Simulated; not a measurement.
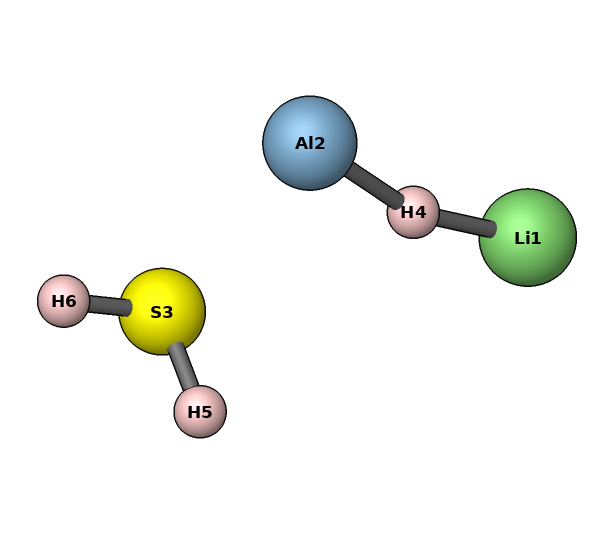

The questions are on Mulliken charges. The species has charge +1 and is a spin singlet. Computed geometry: PBE-D4/def2-SVP optimisation. No frequency run is at hand to confirm it as a minimum. Properties computed with RKS PBE-D4/def2-SVP.

List the Mulliken charges.

```csv
atom,value (e)
Li1,0.78
Al2,0.44
S3,−0.07
H4,−0.43
H5,0.13
H6,0.15
```

Mulliken values depend strongly on the basis set and can even reverse the polarity of a bond.

Time and hardware: the run behind this (6 atoms in its input) took 58 s (wall time) on 2 threads of Intel Xeon at 2.5 GHz. The host was shared, and the program was a development build.
